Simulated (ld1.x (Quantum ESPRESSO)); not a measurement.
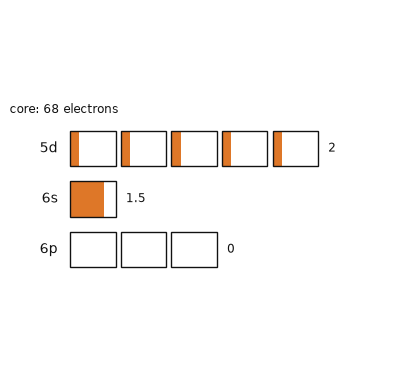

The valence shells of the reference configuration: a box for each of the 2l + 1 orbitals, shaded by the share of the shell that is filled, with the electron count at the right.

Run report: Hf, pseudopotential generation

- system: hafnium (Hf, Z = 72), core [Xe] 4f14, reference valence 5d2 6s1.5 6p0 (an ion of charge +0.5), valence charge 4.
- method: PAW potential, PW91, scalar-relativistic, made with ld1.x (Quantum ESPRESSO) 7.5

Input:
```
 &input
   title='Hf', zed=72., rel=1, dft='PW91', iswitch=3,
   config='[Xe] 4f14 5d2 5f-2 6s1.5 6p0',
   nld=4, rlderiv=3.30, eminld=-3.0, emaxld=5.0, deld=0.02
 /
 &inputp
   pseudotype=3, lpaw=.true., tm=.true., lloc=-1, rcloc=2.85,
   nlcc=.true., rcore=1.50,
   which_augfun='BESSEL', rmatch_augfun=1.35,
   file_pseudopw='Hf.UPF', file_wfcaegen='ae.wfc', file_wfcncgen='nc.wfc', file_beta='beta', file_chi='chi', file_wfcusgen='us.wfc'
 /
8
6S  1  0   1.50   0.00  2.20  2.95  0.0
6S  1  0   0.00  -0.15  2.20  2.95  0.0
6P  2  1   0.00   0.00  2.10  2.75  0.0
6P  2  1   0.00   0.40  2.10  2.75  0.0
5D  3  2   2.00   0.00  1.85  2.05  0.0
5D  3  2   0.00  -0.10  1.85  2.05  0.0
5F  4  3  -2.00  -0.20  2.45  3.05  0.0
5F  4  3  -2.00   0.95  2.45  3.05  0.0
 &test
   configts(1)='5d2 6s1.5 6p0'
 /
```

Run as:
```bash
ld1.x < Hf.in > Hf.out
```

Output:
```
     Program LD1 v.7.5
     --------------------------- All-electron run ----------------------------

     Hf
     scalar relativistic calculation

     atomic number is 72.00
     dft =PW91   lsd =0 sic =0 latt =0  beta=0.20 tr2=1.0E-14
     Exchange-correlation= PW91
                           (   1   4   2   2   0   0   0)
     mesh =1271 r(mesh) =  99.31870 a.u. xmin = -7.00 dx = 0.01250
     1 Ry =  13.60569312 eV, c = 137.03599908

     n l     nl                  e(Ry)          e(Ha)          e(eV)
     1 0     1S 1( 2.00)     -4799.2719     -2399.6359    -65297.4201
     2 0     2S 1( 2.00)      -820.9687      -410.4844    -11169.8484
     2 1     2P 1( 6.00)      -720.8672      -360.4336     -9807.8980
     3 0     3S 1( 2.00)      -187.2449       -93.6224     -2547.5960
     3 1     3P 1( 6.00)      -157.3454       -78.6727     -2140.7930
     4 0     4S 1( 2.00)       -37.9139       -18.9570      -515.8455
     4 1     4P 1( 6.00)       -28.1060       -14.0530      -382.4020
     3 2     3D 1(10.00)      -121.9673       -60.9836     -1659.4493
     5 0     5S 1( 2.00)        -5.1725        -2.5862       -70.3749
     5 1     5P 1( 6.00)        -2.8616        -1.4308       -38.9335
     4 2     4D 1(10.00)       -15.4357        -7.7178      -210.0133
     4 3     4F 1(14.00)        -1.4841        -0.7420       -20.1919
     5 2     5D 1( 2.00)        -0.4314        -0.2157        -5.8697
     6 0     6S 1( 1.50)        -0.5883        -0.2942        -8.0043
     6 1     6P 1( 0.00)        -0.2805        -0.1402        -3.8161

     final scf error:  1.6E-15 reached in  32 iterations

     Etot =  -30159.332679 Ry,  -15079.666339 Ha, -410338.625224 eV

     Ekin =   33049.655028 Ry,   16524.827514 Ha,  449663.464137 eV
     Encl =  -74387.143380 Ry,  -37193.571690 Ha,-1012088.645129 eV
     Eh   =   11796.297029 Ry,    5898.148515 Ha,  160496.797370 eV
     Exc  =    -618.141356 Ry,    -309.070678 Ha,   -8410.241603 eV

     normalization and overlap integrals

     s(1S/1S) =  1.000000  <r> =   0.0190  <r2> =    0.0005  r(max) =   0.0120
     s(2S/2S) =  1.000000  <r> =   0.0804  <r2> =    0.0076  r(max) =   0.0679
     s(2P/2P) =  1.000000  <r> =   0.0717  <r2> =    0.0063  r(max) =   0.0556
     s(3S/3S) =  1.000000  <r> =   0.2086  <r2> =    0.0498  r(max) =   0.1917
     s(3P/3P) =  1.000000  <r> =   0.2085  <r2> =    0.0504  r(max) =   0.1893
     s(4S/4S) =  1.000000  <r> =   0.4682  <r2> =    0.2475  r(max) =   0.4375
     s(4P/4P) =  1.000000  <r> =   0.4976  <r2> =    0.2818  r(max) =   0.4599
     s(3D/3D) =  1.000000  <r> =   0.1890  <r2> =    0.0419  r(max) =   0.1550
     s(5S/5S) =  1.000000  <r> =   1.1348  <r2> =    1.4496  r(max) =   1.0109
     s(5P/5P) =  1.000000  <r> =   1.3423  <r2> =    2.0503  r(max) =   1.1599
     s(4D/4D) =  1.000000  <r> =   0.5351  <r2> =    0.3323  r(max) =   0.4716
     s(4F/4F) =  1.000000  <r> =   0.6772  <r2> =    0.5951  r(max) =   0.4542
     s(5D/5D) =  1.000000  <r> =   2.3770  <r2> =    6.9307  r(max) =   1.6876
     s(6S/6S) =  1.000000  <r> =   3.3113  <r2> =   12.4348  r(max) =   2.8529
     s(6P/6P) =  1.000000  <r> =   4.5778  <r2> =   23.9417  r(max) =   3.8032

     ------------------------ End of All-electron run ------------------------

     --------------------- Generating PAW atomic setup --------------------

      Generating local potential from pseudized AE potential:
      Matching radius rcloc =   2.8500

      Local pseudo, rcloc= 2.853 Estimated cut-off energy=     2.91 Ry

      Computing core charge for nlcc:

       r > 1.51 : true rho core
       r < 1.51 : rho core = a sin(br)/r    a=   8.44  b=   1.71

      Integrated core pseudo-charge :  10.54
      Wfc-us  6S rcutus= 2.925  Estimated cut-off energy=     5.25 Ry
      Wfc-us  6S rcutus= 2.925  Estimated cut-off energy=     5.96 Ry
      Wfc-us  6P rcutus= 2.782  Estimated cut-off energy=     8.89 Ry
      Wfc-us  6P rcutus= 2.782  Estimated cut-off energy=     9.63 Ry
      Wfc-us  5D rcutus= 2.061  Estimated cut-off energy=    26.56 Ry
      Wfc-us  5D rcutus= 2.061  Estimated cut-off energy=    27.45 Ry
      Wfc-us  5F rcutus= 3.075  Estimated cut-off energy=    14.76 Ry
           3        1272        1271   99.318700937059646

 %%%%%%%%%%%%%%%%%%%%%%%%%%%%%%%%%%%%%%%%%%%%%%%%%%%%%%%%%%%%%%%%%%%%%%%%%%%%%%
     Error in routine compute_chi (1):
     n is too large
 %%%%%%%%%%%%%%%%%%%%%%%%%%%%%%%%%%%%%%%%%%%%%%%%%%%%%%%%%%%%%%%%%%%%%%%%%%%%%%

     stopping ...
```

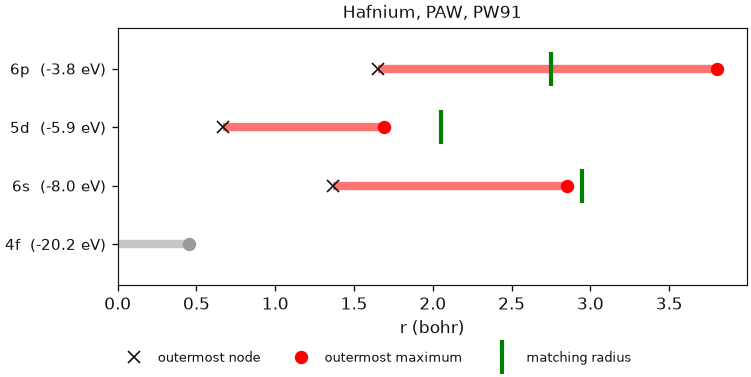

Outer shells of the all-electron reference atom: each bar runs from the outermost node (or the nucleus) to the outermost maximum of u(r); the tick is the radius chosen for the pseudo-wave. Shells without a tick have no pseudo-wave of their own. Levels, nodes and maxima are from ld1.x, scalar-relativistic.

- Radii against the shells: 6s: 2.95 bohr, outside the maximum; 5d: 2.05 bohr, outside the maximum; 6p: 2.75 bohr, between node and maximum.

What the run reported:

- outcome: ended with an error
- hardware: 1 CPU thread, shared host
- wall time: 0.76 s

Diagnosis:

The generator stopped with the message “compute_chi: n is too large”. In words: the routine that builds χ = (ε − T − V_loc)φ ran off the radial mesh.
